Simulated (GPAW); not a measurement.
# Property calculation, with input and output: BCl

BCl, SMILES [B]Cl, computed with HCTH407/dzp, RKS, scalar-relativistic datasets (GPAW 26.7.0).

Some settings of this run were made unusual or wrong on purpose. The geometry comes from this level: GFN2-xTB.

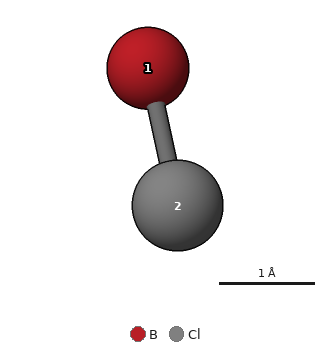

The structure (ball-and-stick view, seen at an oblique angle; atoms are numbered from 1 in the order of the input).

The input (calc.py):
```python
import numpy as np
from ase.io import read
from ase.units import Debye
from gpaw import GPAW, setup_paths
from gpaw.atom.configurations import parameters
from gpaw.atom.generator import Generator

# Atomic positions
mol = read('BCl.xyz')
mol.center(vacuum=5.0)

# No datasets are shipped for this functional: make them
for symbol in ['B', 'Cl']:
    Generator(symbol, xcname='HCTH407', scalarrel=True, nofiles=True, txt=None).run(**parameters[symbol])
setup_paths.insert(0, '.')

# DFT calculator
calculator = GPAW(mode='lcao',
                  h=0.18,
                  maxiter=88,
                  xc='HCTH407',
                  basis='dzp',
                  occupations={'name': 'fermi-dirac', 'width': 5.0},
                  txt='-')
mol.calc = calculator

energy = mol.get_potential_energy()
print(f'Energy                  {energy:.5f} eV')
forces = mol.get_forces()
print('Forces (eV/Ang)')
for symbol, f in zip(mol.symbols, forces):
    print(f'{symbol:2} {f[0]:9.4f} {f[1]:9.4f} {f[2]:9.4f}')
dipole = mol.get_dipole_moment() / Debye
print(f'Dipole = {np.linalg.norm(dipole):.3f} D')
homo, lumo = calculator.get_homo_lumo()
print(f'HOMO                    {homo:.3f} eV')
print(f'LUMO: {lumo:.3f} eV')
print(f'Gap: {lumo - homo:.3f} eV')
```

File BCl.xyz:
```
2

B      0.000000     0.000000     0.000000
Cl     0.000000     0.000000     1.578530
```

Launched with:
```bash
python3 calc.py
```

Output:
```
__  _  _
 | _ |_)|_||  |
 |__||  | ||/\| - 26.7.0

units:  Angstrom and eV
cores:  1
OpenMP: False

Versions:
  Python: 3.12.14
  ASE:    3.29.0
  Numpy:  2.5.5
  Scipy:  1.18.1
  Libxc:  7.0.0

        _gpaw.cpython-312-aarch64-linux-gnu.so

Input parameters:
  mode=LCAO(),
  basis={'default': 'dzp'},
  h=0.18,
  maxiter=88,
  occupations=Occupations(name='fermi-dirac', width=5.0),
  xc=XC(name='HCTH407')
       .------------------------.
      /|                        |
     / |                        |
    /  |                        |
   /   |                        |
  /    |                        |
 *     |                        |
 |     |                        |
 |     |                        |
 |     |         Cl             |
 |     |                        |
 |     |         B              |
 |     |                        |
 |     |                        |
 |     .------------------------.
 |    /                        /
 |   /                        /
 |  /                        /
 | /                        /
 |/                        /
 *------------------------*

Atoms  # Å, Bohr magnetons
|   | symbol |        x |        y |        z |    initial magnetic moments |
|---|--------|----------|----------|----------|-----------------------------|
| 0 |      B | 5.000000 | 5.000000 | 5.000000 | ( 0.0000,  0.0000,  0.0000) |
| 1 |     Cl | 5.000000 | 5.000000 | 6.578530 | ( 0.0000,  0.0000,  0.0000) |

Unit cell  # Å
| periodic |         x |         y |         z |   lengths |    angles |
|----------|-----------|-----------|-----------|-----------|-----------|
|       no | 10.000000 |  0.000000 |  0.000000 | 10.000000 | 90.000000 |
|       no |  0.000000 | 10.000000 |  0.000000 | 10.000000 | 90.000000 |
|       no |  0.000000 |  0.000000 | 11.578530 | 11.578530 | 90.000000 |

Number of symmetries: 8
Symmetry operations  # r_c * U_cc + t_c -> r_c
|   | kind |            matrix            |
|---|------|------------------------------|
| 0 |  E   |  1, 0, 0,  0, 1, 0,  0, 0, 1 |
| 1 |  σ   |  1, 0, 0,  0,-1, 0,  0, 0, 1 |
| 2 |  σ   |  0, 1, 0,  1, 0, 0,  0, 0, 1 |
| 3 |  C4  |  0, 1, 0, -1, 0, 0,  0, 0, 1 |
| 4 |  C4  |  0,-1, 0,  1, 0, 0,  0, 0, 1 |
| 5 |  σ   |  0,-1, 0, -1, 0, 0,  0, 0, 1 |
| 6 |  σ   | -1, 0, 0,  0, 1, 0,  0, 0, 1 |
| 7 |  C2  | -1, 0, 0,  0,-1, 0,  0, 0, 1 |

BZ-sampling:
  Number of BZ points: 1
  Number of IBZ points: 1

  Monkhorst-Pack size: [1, 1, 1]
  Monkhorst-Pack shift: [0, 0, 0]

K-points  # in reciprocal-cell coordinates
|   |                                coordinates |     weight |
|---|--------------------------------------------|------------|
| 0 | (  0.00000000,   0.00000000,   0.00000000) | 1.00000000 |

basis functions: 26
Spin-components: 1 (collinear spins)
Bands:           8
Projectors:      10
Spin-degeneracy: 2
Datatype:        <class 'float'>

  Storage: CPU
  Wave functions: 1_664 bytes (1_664 per core)

Parallelization:
  kpt:    1
  domain: 1
  band:   1

Density:
  Valence electrons: 10.0
  Components: 1
  Grid points: [56 56 64]
  Charge: 0.0  # |e|

Potential:
  Grid points: [56 56 64]

species:
  B:
    name:    Boron
    Z:       5.0
    valence: 3
    core:    2
    charge:  0.0  # [|e|]
    file:    B.HCTH407
    compensation charges:
      type: gauss
      rc: 0.20  # [Å]
      lmax: 2
    cutoffs:
      filter: 1.14  # [Å]
      core: 1.38  # [Å]
    projectors
    | kind |    occ | energy [eV] | rcut [Å] |
    |------|--------|-------------|----------|
    |   2s |  2.000 |      -9.687 |    0.635 |
    |   2p |  1.000 |      -3.737 |    0.635 |
    |    s |        |      17.524 |    0.635 |
    |    p |        |      23.475 |    0.635 |
    |    d |        |       0.000 |    0.635 |

    LCAO basis set for B:
      Name: dzp
      File: gpaw/site/gpaw_data/setups/B.dzp.basis.gz
      Number of radial functions: 5
      Number of spherical harmonics: 13
        l=0, rc=6.6719 Bohr: 2s-sz confined orbital
        l=1, rc=8.2188 Bohr: 2p-sz confined orbital
        l=0, rc=3.7500 Bohr: 2s-dz split-valence wave
        l=1, rc=4.6094 Bohr: 2p-dz split-valence wave
        l=2, rc=8.2188 Bohr: d-type Gaussian polarization
      Number of RI-basis functions 0

  Cl:
    name:    Chlorine
    Z:       17.0
    valence: 7
    core:    10
    charge:  0.0  # [|e|]
    file:    Cl.HCTH407
    compensation charges:
      type: gauss
      rc: 0.25  # [Å]
      lmax: 2
    cutoffs:
      filter: 1.40  # [Å]
      core: 1.49  # [Å]
    projectors
    | kind |    occ | energy [eV] | rcut [Å] |
    |------|--------|-------------|----------|
    |   3s |  2.000 |     -20.976 |    0.794 |
    |   3p |  5.000 |      -8.840 |    0.794 |
    |    s |        |       6.235 |    0.794 |
    |    p |        |      18.371 |    0.794 |
    |    d |        |       0.000 |    0.794 |

    LCAO basis set for Cl:
      Name: dzp
      File: gpaw/site/gpaw_data/setups/Cl.dzp.basis.gz
      Number of radial functions: 5
      Number of spherical harmonics: 13
        l=0, rc=5.1719 Bohr: 3s-sz confined orbital
        l=1, rc=6.2656 Bohr: 3p-sz confined orbital
        l=0, rc=2.8281 Bohr: 3s-dz split-valence wave
        l=1, rc=3.5156 Bohr: 3p-dz split-valence wave
        l=2, rc=6.2656 Bohr: d-type Gaussian polarization
      Number of RI-basis functions 0

Reference energy: -13232.365189  # eV

eigensolver:
  <gpaw.new.lcao.eigensolver.LCAOEigensolver object at 0xeef130bc3b90>
density mixing:
  MSR1-Mixer
  Pratt-step length: 0.05
  Maximum mixing coefficient: 0.75
  Old densities: 10
  SVD Regularization: 0.005
  Good broyden scale: 1.0
  Trust region scale: 1.0
  Backstep threshold: 4.0
  History deletion threshold: 6.0
  Fourier metric: weight=20.0, sigma=0.015

occupation numbers:
  Fermi-Dirac:
    width: 5.0000  # eV

FastPoissonSolver using
    Stencil: 6*3+1=19 point O(h^6) finite-difference Laplacian
    FFT axes: []
    FST axes: [np.int64(0), np.int64(1), np.int64(2)]

xc functional:
  name: HCTH407 with 2 nearest neighbor stencil
interpolation: tri-quintic # 5. degree polynomial

       .------------------------.
      /|                        |
     / |                        |
    /  |                        |
   /   |                        |
  /    |                        |
 *     |                        |
 |     |                        |
 |     |                        |
 |     |         Cl             |
 |     |                        |
 |     |         B              |
 |     |                        |
 |     |                        |
 |     .------------------------.
 |    /                        /
 |   /                        /
 |  /                        /
 | /                        /
 |/                        /
 *------------------------*

Atoms  # Å, Bohr magnetons
|   | symbol |        x |        y |        z |    initial magnetic moments |
|---|--------|----------|----------|----------|-----------------------------|
| 0 |      B | 5.000000 | 5.000000 | 5.000000 | ( 0.0000,  0.0000,  0.0000) |
| 1 |     Cl | 5.000000 | 5.000000 | 6.578530 | ( 0.0000,  0.0000,  0.0000) |

Unit cell  # Å
| periodic |         x |         y |         z |   lengths |    angles |
|----------|-----------|-----------|-----------|-----------|-----------|
|       no | 10.000000 |  0.000000 |  0.000000 | 10.000000 | 90.000000 |
|       no |  0.000000 | 10.000000 |  0.000000 | 10.000000 | 90.000000 |
|       no |  0.000000 |  0.000000 | 11.578530 | 11.578530 | 90.000000 |

Number of symmetries: 8
Symmetry operations  # r_c * U_cc + t_c -> r_c
|   | kind |            matrix            |
|---|------|------------------------------|
| 0 |  E   |  1, 0, 0,  0, 1, 0,  0, 0, 1 |
| 1 |  σ   |  1, 0, 0,  0,-1, 0,  0, 0, 1 |
| 2 |  σ   |  0, 1, 0,  1, 0, 0,  0, 0, 1 |
| 3 |  C4  |  0, 1, 0, -1, 0, 0,  0, 0, 1 |
| 4 |  C4  |  0,-1, 0,  1, 0, 0,  0, 0, 1 |
| 5 |  σ   |  0,-1, 0, -1, 0, 0,  0, 0, 1 |
| 6 |  σ   | -1, 0, 0,  0, 1, 0,  0, 0, 1 |
| 7 |  C2  | -1, 0, 0,  0,-1, 0,  0, 0, 1 |

BZ-sampling:
  Number of BZ points: 1
  Number of IBZ points: 1

  Monkhorst-Pack size: [1, 1, 1]
  Monkhorst-Pack shift: [0, 0, 0]

K-points  # in reciprocal-cell coordinates
|   |                                coordinates |     weight |
|---|--------------------------------------------|------------|
| 0 | (  0.00000000,   0.00000000,   0.00000000) | 1.00000000 |

basis functions: 26
Spin-components: 1 (collinear spins)
Bands:           8
Projectors:      10
Spin-degeneracy: 2
Datatype:        <class 'float'>

  Storage: CPU
  Wave functions: 1_664 bytes (1_664 per core)

Parallelization:
  kpt:    1
  domain: 1
  band:   1

Density:
  Valence electrons: 10.0
  Components: 1
  Grid points: [56 56 64]
  Charge: 0.0  # |e|

Potential:
  Grid points: [56 56 64]

species:
  B:
    name:    Boron
    Z:       5.0
    valence: 3
    core:    2
    charge:  0.0  # [|e|]
    file:    B.HCTH407
    compensation charges:
      type: gauss
      rc: 0.20  # [Å]
      lmax: 2
    cutoffs:
      filter: 1.14  # [Å]
      core: 1.38  # [Å]
    projectors
    | kind |    occ | energy [eV] | rcut [Å] |
    |------|--------|-------------|----------|
    |   2s |  2.000 |      -9.687 |    0.635 |
    |   2p |  1.000 |      -3.737 |    0.635 |
    |    s |        |      17.524 |    0.635 |
    |    p |        |      23.475 |    0.635 |
    |    d |        |       0.000 |    0.635 |

    LCAO basis set for B:
      Name: dzp
      File: gpaw/site/gpaw_data/setups/B.dzp.basis.gz
      Number of radial functions: 5
      Number of spherical harmonics: 13
        l=0, rc=6.6719 Bohr: 2s-sz confined orbital
        l=1, rc=8.2188 Bohr: 2p-sz confined orbital
        l=0, rc=3.7500 Bohr: 2s-dz split-valence wave
        l=1, rc=4.6094 Bohr: 2p-dz split-valence wave
        l=2, rc=8.2188 Bohr: d-type Gaussian polarization
      Number of RI-basis functions 0

  Cl:
    name:    Chlorine
    Z:       17.0
    valence: 7
    core:    10
    charge:  0.0  # [|e|]
    file:    Cl.HCTH407
    compensation charges:
      type: gauss
      rc: 0.25  # [Å]
      lmax: 2
    cutoffs:
      filter: 1.40  # [Å]
      core: 1.49  # [Å]
    projectors
    | kind |    occ | energy [eV] | rcut [Å] |
    |------|--------|-------------|----------|
    |   3s |  2.000 |     -20.976 |    0.794 |
    |   3p |  5.000 |      -8.840 |    0.794 |
    |    s |        |       6.235 |    0.794 |
    |    p |        |      18.371 |    0.794 |
    |    d |        |       0.000 |    0.794 |

    LCAO basis set for Cl:
      Name: dzp
      File: gpaw/site/gpaw_data/setups/Cl.dzp.basis.gz
      Number of radial functions: 5
      Number of spherical harmonics: 13
        l=0, rc=5.1719 Bohr: 3s-sz confined orbital
        l=1, rc=6.2656 Bohr: 3p-sz confined orbital
        l=0, rc=2.8281 Bohr: 3s-dz split-valence wave
        l=1, rc=3.5156 Bohr: 3p-dz split-valence wave
        l=2, rc=6.2656 Bohr: d-type Gaussian polarization
      Number of RI-basis functions 0

Reference energy: -13232.365189  # eV

eigensolver:
  <gpaw.new.lcao.eigensolver.LCAOEigensolver object at 0xeef130a33b90>
density mixing:
  MSR1-Mixer
  Pratt-step length: 0.05
  Maximum mixing coefficient: 0.75
  Old densities: 10
  SVD Regularization: 0.005
  Good broyden scale: 1.0
  Trust region scale: 1.0
  Backstep threshold: 4.0
  History deletion threshold: 6.0
  Fourier metric: weight=20.0, sigma=0.015

occupation numbers:
  Fermi-Dirac:
    width: 5.0000  # eV

FastPoissonSolver using
    Stencil: 6*3+1=19 point O(h^6) finite-difference Laplacian
    FFT axes: []
    FST axes: [np.int64(0), np.int64(1), np.int64(2)]

xc functional:
  name: HCTH407 with 2 nearest neighbor stencil
interpolation: tri-quintic # 5. degree polynomial

Initialization done in: 3.513 s

convergence criteria:
- Maximum [total energy] change in last 3 cyles: 0.0005 eV / valence electron
- Maximum integral of absolute [dens]ity change: 0.0001 electrons / valence electron
- Maximum integral of absolute [eigenst]ate change: 4e-08 eV^2 / valence electron
maximum number of iterations: 88

SCF iterations
|iter     |     time |      energy | eigst |  dens |
|---------|----------|-------------|-------|-------|
|iter:   1| 00:00:03 |  -10.030095 |      c|       |
|iter:   2| 00:00:04 |   -9.756477 |      c| -0.74 |
|iter:   3| 00:00:05 |   -9.580654 |      c| -0.80 |
|iter:   4| 00:00:05 |   -9.574367 |      c| -1.43 |
|iter:   5| 00:00:06 |   -9.582682 |      c| -1.69 |
|iter:   6| 00:00:06 |   -9.583151 |      c| -2.58 |
|iter:   7| 00:00:07 |   -9.582358c|      c| -3.31 |
|iter:   8| 00:00:08 |   -9.582323c|      c| -3.83 |
|iter:   9| 00:00:08 |   -9.582317c|      c| -4.45c|

Converged in 9 steps
SCF loop duration: 4.948 s (0.550 s/step)
Energy contributions relative to reference atoms: (reference = -13232.365189)

Energy contributions:
  Kinetic:          17.222547
  Coulomb:          -2.508822
  Zero:              0.035795
  External:          0.000000
  Xc:               -4.640417
  Entropy:         -39.382837
  Spinorbit:         0.000000
  ----------------------------
  Free energy:     -29.273736
  Extrapolated:     -9.582317

dipole moment: (-0.000000, -0.000000, 0.799797)  # |e|*Ang

Fermi level: -4.317
Eigenvalues  # (at kpt = [0.000, 0.000, 0.000])
| band index |      eig [eV] | occ [0-2] |
|------------|---------------|-----------|
|          0 |       -24.634 |     1.966 |
|          1 |       -14.122 |     1.753 |
|          2 |       -11.482 |     1.615 |
|          3 |       -11.482 |     1.615 |
|          4 |        -5.433 |     1.111 |
|          5 |        -2.197 |     0.791 |
|          6 |        -2.197 |     0.791 |
|          7 |         3.304 |     0.358 |

Gap: 3.236 eV
Transition (v -> c):
  (s=0, k=0, n=4, [0.00, 0.00, 0.00]) -> (s=0, k=0, n=5, [0.00, 0.00, 0.00])
No difference between direct/indirect transitions
vacuum-level: 0.000  # V
Energy                  -9.58232 eV

Forces  # eV/Ang
|       x |       y |         z |
|---------|---------|-----------|
| 0.00000 | 0.00000 | -13.81137 |  # B    0
| 0.00000 | 0.00000 |  13.80315 |  # Cl   1

Force computation time: 0.062  # s
Forces (eV/Ang)
B     0.0000    0.0000  -13.8114
Cl    0.0000    0.0000   13.8032
Dipole = 3.842 D
HOMO                    -5.433 eV
LUMO: -2.197 eV
Gap: 3.236 eV
```

Outcome:

- outcome: converged
- energy relative to the program's reference atoms: −9.5823 eV
- basis functions: 26
- largest force: 13.811 eV/Å
- HOMO: −5.43 eV
- LUMO: −2.20 eV
- dipole moment: 3.84 D
- hardware: 1 thread of Arm Neoverse V2, 128 GiB of memory available, shared host
- wall time: 9.6 s
- peak memory: 0.51 GiB

Some settings of this run were drawn to be unusual or wrong (smear set to fermi-dirac; width set to 5.0). It converged; results that depend on the unusual settings are not reference values. The record of the run, not the program, notes: fractional occupations.
